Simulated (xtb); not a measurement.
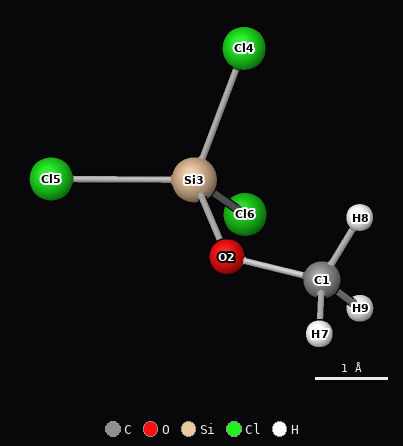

Fig. 1: The structure (ball-and-stick view, seen at a tilt; atoms are numbered from 1 in the order of the input).

## Run report: CH₃Cl₃OSi, energy and gradient calculation

- system: CH₃Cl₃OSi
- method: GFN0-xTB (xtb 6.7.1)

The geometry comes from this level: PBE0-D4/def2-TZVP.

**Output**
```
* xtb version 6.7.1
   ID    Z sym.   atoms
    1    6 C      1
    2    8 O      2
    3   14 Si     3
    4   17 Cl     4-6
    5    1 H      7-9

           -------------------------------------------------
          |                Calculation Setup                |
           -------------------------------------------------

          program call               : xtb mol.xyz --gfn 0 --grad -I xcontrol --parallel 1
          coordinate file            : mol.xyz
          omp threads                :                     1

           -------------------------------------------------
          |                 G F N 0 - x T B                 |
           -------------------------------------------------

      * Hamiltonian:
        H0-scaling (s, p, d)           2.000000    2.486800    2.270000
        zeta-weighting                 1.000000
      * Dispersion:
        s8                             2.850000
        a1                             0.800000
        a2                             4.600000
        s9                             0.000000
      * Repulsion:
        kExp                           1.500000
        rExp                           1.000000
      * Coulomb:
        alpha                          0.000000
        third order                    atomic
        anisotropic                    false
      * Polar bond correction:
        rad-shift                      0.053700
        strength                      -0.012900
        en-exp                         3.484700
        en-scale                       0.509700

          ...................................................
          :                      SETUP                      :
          :.................................................:
          :  # basis functions                  54          :
          :  # atomic orbitals                  50          :
          :  # shells                           22          :
          :  # electrons                        38          :
          :  electronic temp.          300.0000000     K    :
          :  accuracy                    1.0000000          :
          :  -> integral cutoff          0.2500000E+02      :
          :  -> integral neglect         0.1000000E-07      :
          ...................................................
  Checking positiv definite overlap ...  done.

         #    Occupation            Energy/Eh            Energy/eV
      -------------------------------------------------------------
         1        2.0000           -0.9724665             -26.4622
       ...           ...                  ...                  ...
        13        2.0000           -0.4616255             -12.5615
        14        2.0000           -0.4608043             -12.5391
        15        2.0000           -0.4490065             -12.2181
        16        2.0000           -0.4484374             -12.2026
        17        2.0000           -0.4449333             -12.1073
        18        2.0000           -0.4316239             -11.7451
        19        2.0000           -0.4212446             -11.4627 (HOMO)
        20                         -0.2064824              -5.6187 (LUMO)
        21                         -0.2016061              -5.4860
        22                         -0.1825849              -4.9684
        23                         -0.1448964              -3.9428
        24                         -0.1204226              -3.2769
       ...                                ...                  ...
        50                          0.7142945              19.4369
      -------------------------------------------------------------
                  HL-Gap            0.2147623 Eh            5.8440 eV
             Fermi-level            0.0000000 Eh            0.0000 eV

 EHT (total)                   0 d,  0 h,  0 min,  0.003 sec
 EHT setup                      ...        0 min,  0.000 sec (  1.575%)
 Coordination number            ...        0 min,  0.000 sec (  0.350%)
 EEQ model density              ...        0 min,  0.000 sec (  1.110%)
 D4 Dispersion                  ...        0 min,  0.000 sec (  2.609%)
 Integral evaluation            ...        0 min,  0.001 sec ( 28.756%)
 Cholesky factorization         ...        0 min,  0.000 sec (  1.968%)
 Zeroth order Hamiltonian       ...        0 min,  0.000 sec ( 15.603%)
 Gradient calculation           ...        0 min,  0.001 sec ( 45.727%)

         :::::::::::::::::::::::::::::::::::::::::::::::::::::
         ::                     SUMMARY                     ::
         :::::::::::::::::::::::::::::::::::::::::::::::::::::
         :: total energy             -21.805442385368 Eh    ::
         :: gradient norm              0.019721807530 Eh/a0 ::
         :: HOMO-LUMO gap              5.843978293972 eV    ::
         ::.................................................::
         :: H0 energy                -21.789676719989 Eh    ::
         :: repulsion energy           0.111593536096 Eh    ::
         :: electrostat energy        -0.111113107559 Eh    ::
         :: -> Gsolv                   0.000000000000 Eh    ::
         ::    -> Gsasa                0.000000000000 Eh    ::
         ::    -> Gshift               0.000000000000 Eh    ::
         :: dispersion energy         -0.003584808551 Eh    ::
         :: short-range corr.         -0.012661285364 Eh    ::
         :: add. restraining           0.000000000000 Eh    ::
         :: total charge              -0.000000000000 e     ::
         :::::::::::::::::::::::::::::::::::::::::::::::::::::

           -------------------------------------------------
          |                Property Printout                |
           -------------------------------------------------

    * Orbital Energies and Occupations

         #    Occupation            Energy/Eh            Energy/eV
      -------------------------------------------------------------
         1        2.0000           -0.9724665             -26.4622
       ...           ...                  ...                  ...
         7        2.0000           -0.5410820             -14.7236
         8        2.0000           -0.5354220             -14.5696
         9        2.0000           -0.5074302             -13.8079
        10        2.0000           -0.4773965             -12.9906
        11        2.0000           -0.4764402             -12.9646
        12        2.0000           -0.4649171             -12.6510
        13        2.0000           -0.4616255             -12.5615
        14        2.0000           -0.4608043             -12.5391
        15        2.0000           -0.4490065             -12.2181
        16        2.0000           -0.4484374             -12.2026
        17        2.0000           -0.4449333             -12.1073
        18        2.0000           -0.4316239             -11.7451
        19        2.0000           -0.4212446             -11.4627 (HOMO)
        20                         -0.2064824              -5.6187 (LUMO)
        21                         -0.2016061              -5.4860
        22                         -0.1825849              -4.9684
        23                         -0.1448964              -3.9428
        24                         -0.1204226              -3.2769
        25                         -0.0950879              -2.5875
        26                         -0.0923174              -2.5121
        27                         -0.0778309              -2.1179
        28                         -0.0739154              -2.0113
        29                         -0.0679272              -1.8484
        30                         -0.0672919              -1.8311
       ...                                ...                  ...
        50                          0.7142945              19.4369
      -------------------------------------------------------------
                  HL-Gap            0.2147623 Eh            5.8440 eV
             Fermi-level            0.0000000 Eh            0.0000 eV

     #   Z          covCN         q      C6AA      α(0)
     1   6          3.697    -0.042    24.035     7.094
     2   8          1.619    -0.429    21.271     6.237
     3  14          3.256     0.708   154.459    24.800
     4  17          0.811    -0.215   103.818    15.575
     5  17          0.811    -0.191   103.067    15.518
     6  17          0.811    -0.215   103.817    15.575
     7   1          0.925     0.139     1.469     1.896
     8   1          0.924     0.122     1.595     1.975
     9   1          0.924     0.122     1.594     1.974

 Mol. C6AA /au·bohr⁶  :       3118.055813
 Mol. C8AA /au·bohr⁸  :     129419.851508
 Mol. α(0) /au        :         90.643328

Wiberg/Mayer (AO) data.
largest (>0.10) Wiberg bond orders for each atom

 ---------------------------------------------------------------------------
     #   Z sym  total        # sym  WBO       # sym  WBO       # sym  WBO
 ---------------------------------------------------------------------------
     1   6      3.945 --     7      0.981     9      0.978     8      0.978
                             2      0.977
     2   8      2.188 --     3      1.082     1      0.977
     3  14      4.024 --     2      1.082     5      0.998     6      0.955
                             4      0.955
     4  17      1.051 --     3      0.955
     5  17      1.086 --     3      0.998
     6  17      1.051 --     3      0.955
     7   1      1.005 --     1      0.981
     8   1      0.992 --     1      0.978
     9   1      0.993 --     1      0.978
 ---------------------------------------------------------------------------

Topologies differ in total number of bonds
Writing topology from bond orders to xtbtopo.mol

 dipole moment from electron density (au)
     X       Y       Z
   0.0454  -0.5535   0.4353  total (Debye):    1.794

           -------------------------------------------------
          | TOTAL ENERGY              -21.805442385368 Eh   |
          | GRADIENT NORM               0.019721807530 Eh/α |
          | HOMO-LUMO GAP               5.843978293972 eV   |
           -------------------------------------------------

------------------------------------------------------------------------
------------------------------------------------------------------------
 total:
 *  cpu-time:     0 d,  0 h,  0 min,  0.010 sec
 * ratio c/w:     0.999 speedup
 SCF:
 *  cpu-time:     0 d,  0 h,  0 min,  0.003 sec
 * ratio c/w:     0.996 speedup
```

**Standard error**
```
normal termination of xtb
```

This output came from the following input.

**Input (mol.xyz)**
```
9

C      0.24660000    -1.14120000     0.84410000
O      0.76100000    -0.20490000    -0.08750000
Si    -0.06480000     0.98660000    -0.78400000
Cl    -1.62790000     0.25460000    -1.85790000
Cl     1.20910000     1.96660000    -2.00270000
Cl    -0.81200000     2.26330000     0.61030000
H      1.05950000    -1.81440000     1.11370000
H     -0.56850000    -1.72120000     0.40320000
H     -0.11440000    -0.63590000     1.74390000
```

**File xcontrol**
```
$chrg 0
$spin 0
$end
```

Launch command:
```bash
xtb mol.xyz --gfn 0 --grad -I xcontrol --parallel 1 | tee run.log
```

**Summary**

```json
{"quantity": "outcome", "value": "converged"}
{"quantity": "electrons treated", "value": "38"}
{"quantity": "total energy", "value": "−21.805442 hartree"}
{"quantity": "dispersion energy", "value": "−0.003585 hartree"}
{"quantity": "basis functions", "value": "54"}
{"quantity": "largest force", "value": "0.509 eV/Å"}
{"quantity": "HOMO", "value": "−11.46 eV"}
{"quantity": "LUMO", "value": "−5.62 eV"}
{"quantity": "dipole moment", "value": "1.79 D"}
{"quantity": "hardware", "value": "1 thread of Arm Neoverse V2, 128 GiB of memory available, shared host"}
{"quantity": "peak memory", "value": "0.07 GiB"}
```
